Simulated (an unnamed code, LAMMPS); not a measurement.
# Amorphous Si0.3C0.7 (96 atoms) in motion

How do the atoms of amorphous Si0.3C0.7 (96 atoms) move, and what local order do they keep?

Method: Kohn-Sham DFT, RPBE, PAW (set soft_2), plane waves, in the unnamed code.

### 1. Set-up

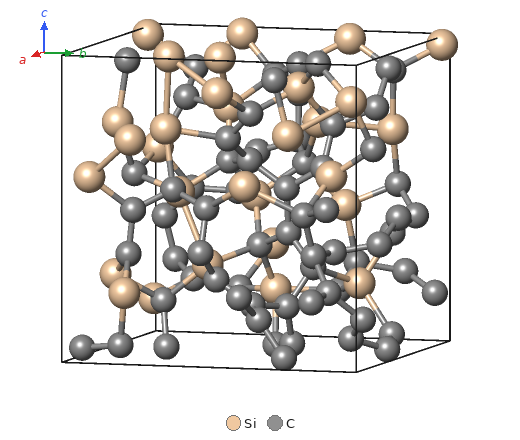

Start, viewed slightly off an axis; silicon light orange, carbon grey. Some periodic images of atoms are drawn too.

The cell holds 96 atoms: 29 Si and 67 C. Cell: a = 9.833 Å, b = 9.833 Å, c = 9.833 Å, α = 90.0°, β = 90.0°, γ = 90.0°. 96 atoms (29 Si, 67 C) placed at random at 2.83 g/cm³, melted at 4500 K for 10 ps at fixed volume with the Erhart-Albe potential (Erhart and Albe, Phys. Rev. B 71, 035211 (2005)). Quenched from 4500 K to 500 K at 50 K/ps and fixed volume, held 5 ps, then minimised at fixed cell.

What the set-up can't give: The quench rate of 50 K/ps is many orders above laboratory rates, so the cell is likely richer in defects and strain than a real sample. The starting topology of bonds comes from the classical model, and needn't be the one that DFT or experiment would give.

### 2. The classical run that made the cell

A classical potential makes the cell.

This step: classical MD, Erhart-Albe potential (Erhart and Albe, Phys. Rev. B 71, 035211 (2005)) (LAMMPS 22 Jul 2025 - Update 4).

in.lmp reads:

```
# melt-quench of Si29C67
units metal
atom_style atomic
boundary p p p
region box block 0 9.8331 0 9.8331 0 9.8331
create_box 2 box
mass 1 28.0850   # Si
mass 2 12.0110   # C
create_atoms 1 random 29 529088 NULL overlap 1.55 maxtry 2000
create_atoms 2 random 67 529095 NULL overlap 1.55 maxtry 2000
pair_style tersoff
pair_coeff * * SiC_Erhart-Albe.tersoff Si C
neigh_modify delay 0 every 1 check yes
thermo_style custom step time temp pe press density
thermo_modify norm yes
timestep 0.0005
thermo 100
min_style cg
minimize 1e-4 1e-4 200 2000
reset_timestep 0
velocity all create 4500 529089 mom yes dist gaussian
fix lim all nve/limit 0.05
fix lan all langevin 4500 4500 0.05 529090 zero yes
thermo 500
run 1000 post no
unfix lim
unfix lan
thermo 3333
fix md all nvt temp 4500 4500 0.05
run 20000 post no
unfix md
thermo 16000
fix md all nvt temp 4500 500 0.05
run 160000 post no
unfix md
thermo 5000
fix md all nvt temp 500 500 0.05
run 10000 post no
unfix md
thermo 100
min_style cg
minimize 0 1e-3 2000 20000
write_dump all custom glass.dump id type xs ys zs modify sort id
```

Started as:

```console
$ lmp -in in.lmp -log none -nocite
```

Numbers of over 12 decimals in the logs are rounded to 6 here.

The program printed:

```text
LAMMPS (22 Jul 2025 - Update 4)
Created orthogonal box = (0 0 0) to (9.8331 9.8331 9.8331)
Created 29 atoms
Created 67 atoms
   Step          Time           Temp          PotEng         Press         Density
         0   0              0             -1.7549753      921603.5       2.8279956
        56   0.028          0             -5.187767       199692.93      2.8279956
Loop on 1 MPI rank(s) for 56 steps with 96 atoms
Minimization stats:
  Stopping criterion = energy tolerance
  Energy initial, next-to-last, final =
     -1.75497530707489  -5.18737104887767  -5.18776699605058
  Force two-norm initial, final = 169.03218 14.296021
  Iterations, force evaluations = 56 98
   Step          Time           Temp          PotEng         Press         Density
         0   0              4500          -5.187767       261772.47      2.8279956
       500   0.25           4152.6411     -5.2559685      296293.51      2.8279956
      1000   0.5            4254.719      -5.3377238      319730.73      2.8279956
Loop on 1 MPI rank(s) for 1000 steps with 96 atoms
   Step          Time           Temp          PotEng         Press         Density
      1000   0.5            4254.719      -5.3377238      319730.73      2.8279956
      3333   1.6665         4533.8479     -5.4518877      291629.02      2.8279956
      6666   3.333          4754.9539     -5.3941182      288497.8       2.8279956
      9999   4.9995         4504.6956     -5.5593702      281596.7       2.8279956
     13332   6.666          4239.563      -5.6581183      208440.96      2.8279956
     16665   8.3325         4948.8526     -5.4551051      155150.58      2.8279956
     19998   9.999          4220.0813     -5.4152692      281168.45      2.8279956
[... 1 line left out ...]
Loop on 1 MPI rank(s) for 20000 steps with 96 atoms
   Step          Time           Temp          PotEng         Press         Density
[... 12 lines left out ...]
Loop on 1 MPI rank(s) for 160000 steps with 96 atoms
   Step          Time           Temp          PotEng         Press         Density
[... 3 lines left out ...]
    191000   95.5           471.44379     -6.2589214      26246.419      2.8279956
Loop on 1 MPI rank(s) for 10000 steps with 96 atoms
   Step          Time           Temp          PotEng         Press         Density
    191000   95.5           471.44379     -6.2589214      26246.419      2.8279956
    191100   95.55          471.44379     -6.3291494      3241.5957      2.8279956
    191133   95.5665        471.44379     -6.3291496      3239.139       2.8279956
Loop on 1 MPI rank(s) for 133 steps with 96 atoms
Minimization stats:
  Stopping criterion = force tolerance
  Energy initial, next-to-last, final =
     -6.25892140343657  -6.32914962144068  -6.32914962147506
  Force two-norm initial, final = 26.788619 0.00045780323
  Iterations, force evaluations = 133 471
```

Hardware: 1 thread of Intel Xeon 6975P-C (Granite Rapids), shared host.

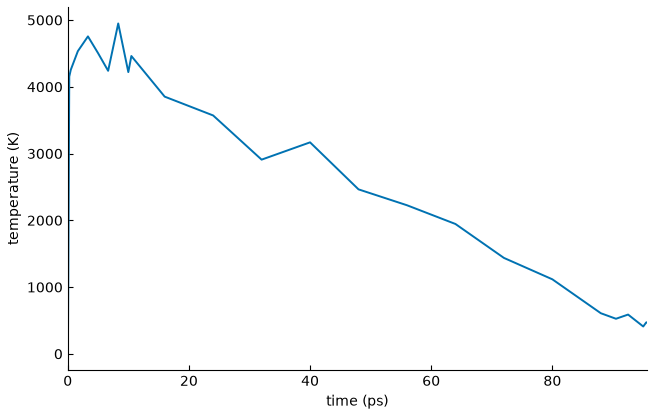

Temperature against time.

### 3. Single point at the start

The forces at the start show how far the geometry lies from a minimum of this functional.

input.yaml reads:

```yaml
crystal:
  lattice:
    - [9.8331, 0.0, 0.0]
    - [0.0, 9.8331, 0.0]
    - [0.0, 0.0, 9.8331]
  atoms:
    - { symbol: Si, position: [0.95019, 0.75221, 0.75696] }
    - { symbol: Si, position: [0.5155, 0.24401, 0.5139] }
    - { symbol: Si, position: [0.27904, 0.49689, 0.18169] }
    - { symbol: Si, position: [0.25497, 0.08831, 0.62873] }
    - { symbol: Si, position: [0.16292, 0.85729, 0.702] }
    - { symbol: Si, position: [0.10188, 0.32634, 0.98943] }
    - { symbol: Si, position: [0.80674, 0.92169, 0.85815] }
    - { symbol: Si, position: [0.15327, 0.70875, 0.99025] }
    - { symbol: Si, position: [0.6883, 0.81632, 0.60009] }
    - { symbol: Si, position: [0.7117, 0.26077, 0.7401] }
    - { symbol: Si, position: [0.52993, 0.34558, 0.28232] }
    - { symbol: Si, position: [0.64814, 0.07021, 0.25441] }
    - { symbol: Si, position: [0.75491, 0.2853, 0.98038] }
    - { symbol: Si, position: [0.36008, 0.10922, 0.14678] }
    - { symbol: Si, position: [0.85857, 0.48296, 0.87803] }
    - { symbol: Si, position: [0.45689, 0.36363, 0.94844] }
    - { symbol: Si, position: [0.01092, 0.40331, 0.29971] }
    - { symbol: Si, position: [0.27454, 0.42713, 0.48332] }
    - { symbol: Si, position: [0.09482, 0.00342, 0.97414] }
    - { symbol: Si, position: [0.35052, 0.80445, 0.21764] }
    - { symbol: Si, position: [0.12042, 0.68278, 0.44482] }
    - { symbol: Si, position: [0.87274, 0.05262, 0.59252] }
    - { symbol: Si, position: [0.97018, 0.22206, 0.72879] }
    - { symbol: Si, position: [0.87204, 0.57981, 0.57774] }
    - { symbol: Si, position: [0.30755, 0.34685, 0.77136] }
    - { symbol: Si, position: [0.93083, 0.19006, 0.22491] }
    - { symbol: Si, position: [0.29511, 0.64604, 0.73229] }
    - { symbol: Si, position: [0.59078, 0.67462, 0.87519] }
    - { symbol: Si, position: [0.55443, 0.0476, 0.73863] }
    - { symbol: C, position: [0.09347, 0.85243, 0.5163] }
    - { symbol: C, position: [0.19881, 0.19121, 0.19797] }
    - { symbol: C, position: [0.77102, 0.7822, 0.34805] }
    - { symbol: C, position: [0.61785, 0.80234, 0.34579] }
    - { symbol: C, position: [0.23081, 0.17724, 0.79173] }
    - { symbol: C, position: [0.84651, 0.70571, 0.02109] }
    - { symbol: C, position: [0.41004, 0.37988, 0.60923] }
    - { symbol: C, position: [0.63788, 0.44814, 0.70671] }
    - { symbol: C, position: [0.7033, 0.43024, 0.25331] }
    - { symbol: C, position: [0.39202, 0.47787, 0.33653] }
    - { symbol: C, position: [0.03045, 0.35519, 0.59904] }
    - { symbol: C, position: [0.49508, 0.62142, 0.02998] }
    - { symbol: C, position: [0.96518, 0.59053, 0.22607] }
    - { symbol: C, position: [0.16554, 0.45896, 0.86741] }
    - { symbol: C, position: [0.79146, 0.17537, 0.48104] }
    - { symbol: C, position: [0.81221, 0.4112, 0.35009] }
    - { symbol: C, position: [0.56231, 0.08239, 0.9416] }
    - { symbol: C, position: [0.57446, 0.62949, 0.15962] }
    - { symbol: C, position: [0.72817, 0.97157, 0.69833] }
    - { symbol: C, position: [0.43692, 0.8885, 0.80076] }
    - { symbol: C, position: [0.94394, 0.88039, 0.51903] }
    - { symbol: C, position: [0.83892, 0.61768, 0.14203] }
    - { symbol: C, position: [0.84601, 0.85688, 0.23825] }
    - { symbol: C, position: [0.50945, 0.60741, 0.53693] }
    - { symbol: C, position: [0.71662, 0.28741, 0.54341] }
    - { symbol: C, position: [0.17157, 0.56211, 0.58313] }
    - { symbol: C, position: [0.44151, 0.96599, 0.4454] }
    - { symbol: C, position: [0.0661, 0.70414, 0.25254] }
    - { symbol: C, position: [0.70506, 0.55412, 0.17409] }
    - { symbol: C, position: [0.11738, 0.06785, 0.38982] }
    - { symbol: C, position: [0.46218, 0.74982, 0.74344] }
    - { symbol: C, position: [0.56953, 0.2178, 0.01439] }
    - { symbol: C, position: [0.70006, 0.54451, 0.79689] }
    - { symbol: C, position: [0.19612, 0.68464, 0.17522] }
    - { symbol: C, position: [0.10935, 0.31502, 0.47769] }
    - { symbol: C, position: [0.56896, 0.94164, 0.37064] }
    - { symbol: C, position: [0.20085, 0.87136, 0.89808] }
    - { symbol: C, position: [0.10415, 0.16822, 0.87486] }
    - { symbol: C, position: [0.3769, 0.52722, 0.01119] }
    - { symbol: C, position: [0.09349, 0.09657, 0.24767] }
    - { symbol: C, position: [0.25887, 0.57007, 0.91339] }
    - { symbol: C, position: [0.52905, 0.19452, 0.16099] }
    - { symbol: C, position: [0.52673, 0.7364, 0.60903] }
    - { symbol: C, position: [0.17549, 0.94, 0.42512] }
    - { symbol: C, position: [0.87417, 0.15868, 0.04875] }
    - { symbol: C, position: [0.78788, 0.15852, 0.33714] }
    - { symbol: C, position: [0.07163, 0.97128, 0.16308] }
    - { symbol: C, position: [0.97065, 0.71259, 0.93934] }
    - { symbol: C, position: [0.46695, 0.60018, 0.38748] }
    [... 12 atom lines left out ...]
    - { symbol: C, position: [0.34308, 0.90078, 0.91925] }
    - { symbol: C, position: [0.542, 0.9594, 0.02736] }
    - { symbol: C, position: [0.65714, 0.87303, 0.07055] }
    - { symbol: C, position: [0.7746, 0.41855, 0.49216] }
    - { symbol: C, position: [0.51898, 0.70058, 0.28353] }
    - { symbol: C, position: [0.51594, 0.48375, 0.62448] }
kpoints:
  mp_grid: { grid: [1, 1, 1] }
hamiltonian:
  xc: rpbe
scf:
  occupations: { method: gaussian, width: 0.025 }
output:
  forces: true
  stress: true
```

Started as:

```console
$ dft run input.yaml --threads 4 --pin off --max-ram 15872MiB --backend cpu --events-out ev --progress --plain --runs-dir out
```

The program printed:

```text
Engine: dft, x86_64-unknown-linux-gnu
Pseudopotentials: kind: paw
Pseudopotential: Si, paw, valence charge 4, recommended cutoff 420 eV (normal), Si.paw
Pseudopotential: C, paw, valence charge 4, recommended cutoff 420 eV (normal), C.paw
Functional definition: RPBE
  parameter kappa = 0.804
  parameter beta = 0.066725
  exchange = rpbe_x(kappa = kappa, mu = beta*pi^2/3)
  correlation = pbe_c(beta = beta)
Crystal: 96 atoms, lattice volume = 950.761 Å³
Basis set: ecut = 420 eV, 18613 PW (Γ), exchange–correlation on 144×144×144 points (8 copies of the dense FFT grid, shifted against one another)
Bands: 288, of which v1, the nominal top of the filled ones, is band 192 counted from 1 (191 counted from 0)
Symmetry: 1 space group operations
Space group: P1 (ITA 1), of the structure as read, at distance tolerance 9.8e-5 Å
k-points: 1
Non-local potential: Si, projectors of the file, l = 0: 2, l = 1: 2, l = 2: 2
Non-local potential: C, projectors of the file, l = 0: 2, l = 1: 2, l = 2: 1
PAW form: soft (Blöchl's): semilocal exchange-correlation on the pseudo side does not see the compensation charge
PAW frozen core: Si, regenerated for the run's functional, and the local potential with it (the file was generated under x = pbe(κ = 0.804, μ = 0.219515), c = pbe(β = 0.066725))
PAW frozen core: C, regenerated for the run's functional, and the local potential with it (the file was generated under x = pbe(κ = 0.804, μ = 0.219515), c = pbe(β = 0.066725))
PAW one-centre angular grid: Si, 110 points (default); XC on 64 Gauss nodes
PAW one-centre angular grid: C, 110 points (default); XC on 64 Gauss nodes
Initial density: superposition of atomic densities (neutral atoms: chi_scale 0, normalization atom), corrected by the library's trained network
Initial wavefunctions: pseudopotential atomic-orbital guess
Functional: x = rpbe, c = pbe(β = 0.066725)
SCF iter   1: F=—  HF=-35349.497968 eV  |F-HF|=—  |Δ(HF+E_count)|=         —  Δρ=1.24e-2  dr2=2.32e0  ethr=1.77e-3  ⟨swp⟩=6.0  Hψ=1323  notcnv=0  defer=28
preconditioner: auto → Resta (q_TF=auto, 2.346 Å⁻¹)  ε∞=5.1  [insulator: Δε(μ)=0.129 eV  Ē_g=11.683 eV  σ=0.025 eV  W_gap=1.00  n_scr=202 (ndim 8)  ℏωp=23.6 eV  f_vac=0.000  D(μ)=0.12/eV (n_scr^D=0)  ε∞_Penn≈5.1]
SCF iter   2: F=—  HF=-35349.231779 eV  |F-HF|=—  |Δ(HF+E_count)|=   2.66e-1  Δρ=5.89e-3  dr2=4.35e-1  ethr=6.05e-4  ⟨swp⟩=1.0  Hψ=332  notcnv=0  defer=55
SCF iter   3: F=—  HF=-35349.171813 eV  |F-HF|=—  |Δ(HF+E_count)|=   6.00e-2  Δρ=1.36e-3  dr2=1.91e-2  ethr=1.13e-4  ⟨swp⟩=3.0  Hψ=370  notcnv=0  defer=24
automatic band count: iteration 3 solves 222 bands in place of 288: the levels show a gap, and the empty bands left out lie too high to hold charge; the band table lists the bands solved (type scf.n_extra_bands for more)
SCF iter   4: F=—  HF=-35349.172455 eV  |F-HF|=—  |Δ(HF+E_count)|=   6.41e-4  Δρ=4.25e-4  dr2=2.65e-3  ethr=4.96e-6  ⟨swp⟩=3.0  Hψ=424  notcnv=0  defer=24
SCF iter   5: F=—  HF=-35349.172794 eV  |F-HF|=—  |Δ(HF+E_count)|=   3.39e-4  Δρ=1.56e-4  dr2=4.65e-4  ethr=6.89e-7  ⟨swp⟩=3.0  Hψ=390  notcnv=0  defer=24
SCF iter   6: F=—  HF=-35349.172920 eV  |F-HF|=—  |Δ(HF+E_count)|=   1.27e-4  Δρ=4.46e-5  dr2=3.17e-5  ethr=1.21e-7  ⟨swp⟩=2.0  Hψ=234  notcnv=0  defer=24
SCF iter   7: F=—  HF=-35349.173951 eV  |F-HF|=—  |Δ(HF+E_count)|=   1.03e-3  Δρ=1.46e-5  dr2=3.49e-6  ethr=8.27e-9  ⟨swp⟩=2.0  Hψ=371  notcnv=0  defer=24
SCF iter   8: F=—  HF=-35349.173954 eV  |F-HF|=—  |Δ(HF+E_count)|=   3.02e-6  Δρ=4.37e-6  dr2=3.47e-7  ethr=9.10e-10  ⟨swp⟩=2.0  Hψ=379  notcnv=0  defer=24
SCF iter   9: F=-35349.173954 eV  HF=-35349.173954 eV  |F-HF|=2.03e-9  |Δ(HF+E_count)|=   3.05e-7  Δρ=1.49e-6  dr2=4.41e-8  ethr=2.60e-11  ⟨swp⟩=4.0  Hψ=770  notcnv=0
SCF 1 converged in 9 iterations: F = -35349.173954 eV  dr2 = 4.41e-8
  greatest PAW one-centre occupation: 0.682 electrons in one spin orbital (limit 2), on the C atom at site 58 (counted from 0), in its partial waves of l = 0
SCF converged after 9 iterations
Free energy (F): -35349.173954 eV
Harris-Foulkes:  -35349.173954 eV  (|F-HF|=2.03e-9)
Internal energy: -35349.169594 eV  (E = F + TS)
E sigma→0 (E₀):  -35349.171774 eV
Entropy (-TS):   -0.004361 eV (-0.045 meV/atom)
Fermi energy:    9.494529 eV
--- Per-component energies (eV) ---
  E_band       = 687.387104
  E_kinetic    = 7205.132033
  E_local      = -9363.759861  (includes V_loc(G=0)·N_el)
  E_nonlocal   = 2482.667912
  E_hartree    = 3088.365842
  E_xc         = -4835.332175
  E_vxc        = -5356.239344  (∫ρ·V_xc dr)
  E_paw        = -21659.810302  (= ΣΔE_a)
  E_vpaw       = -457.143774  (= ΣTr[D̂ρ^β])
  E_aug_tail   = 0.000614  (compensation charges beyond the density's cutoff)
  E_ewald      = -12264.745579
  E_core_change = -1.688078  (= ΣΔE_core)
  E_smearing   = -0.004361  (= −TS)
  E_closure    = 0.000000  (closes the sum)
  Σ components = -35349.173954   (vs F -35349.173954, Δ=0.00e0)
--- Forces (eV/Å), atoms counted from 1 ---
  atom   1  Si     0.07245813     1.02083450    -0.06376430
  atom   2  Si     0.25931799    -0.07045341    -0.20831041
  atom   3  Si    -0.40071103     0.64463919    -0.62294681
  atom   4  Si    -0.50940811    -0.82926539     0.54436884
  atom   5  Si     0.56049899     0.07428999     1.28912514
  atom   6  Si    -0.55211117    -0.73024291    -0.77765392
  atom   7  Si     0.44683198    -0.34844306     1.26759708
  atom   8  Si    -0.23705813     0.13307440    -0.02931327
  atom   9  Si     0.67526990     0.55841298    -0.55960233
  atom  10  Si    -1.17535679     1.67490950    -0.67315199
  atom  11  Si     0.47930738    -0.51218748     1.69056027
  atom  12  Si     0.69419390    -0.32562841     0.29451030
  atom  13  Si     0.87169131    -0.29117508    -0.22713847
  atom  14  Si    -1.17010162    -0.23352505     0.00250037
[...]
atom  95  C     -1.28852030    -0.23620566     0.90285917
  atom  96  C      1.10973958     0.21576652    -0.22123820
  max |Σ_I F_I| component: 8.98e-5 eV/Å
--- Stress (GPa, compression-positive) ---
       -1.429352       0.250882      -1.178593
        0.250882       4.287577       2.399287
       -1.178594       2.399287       2.872724
  P = ⅓ Tr σ = 1.9103 GPa (19.103 kbar)
```

Elapsed: 5.9 s, on 4 threads of Intel Xeon 6975P-C (Granite Rapids), shared host; peak memory 1.2 GiB.

The run gave:

* free energy: -35349.1740 eV
* free energy per atom: -368.2206 eV/atom
* SCF cycles: 9
* pressure: 1.91 GPa
* r.m.s. force component: 0.9251 eV/Å
* longest force: 3.769 eV/Å
* Fermi energy: 9.495 eV

The r.m.s. force component of 0.93 eV/Å and the pressure of 1.9 GPa set the starting point.

Length of the force by element:

| element | coordination | atoms | mean length of the force (eV/Å) | spread | least | most |
| --- | --- | --- | --- | --- | --- | --- |
| C | all | 67 | 1.59 | 0.694 | 0.457 | 3.77 |
| Si | all | 29 | 1.15 | 0.509 | 0.273 | 2.15 |

[end of part 1 of 3]

[Logs are printed without paths, hosts, clocks, repeated set-up lines and the standing remarks that a program may print on its own settings, such as how far it seeks lower states.]

[Hosts, paths, dates, database ids (printed as entryN), source tags and the programs' standing remarks are cut or masked in the printed files.]
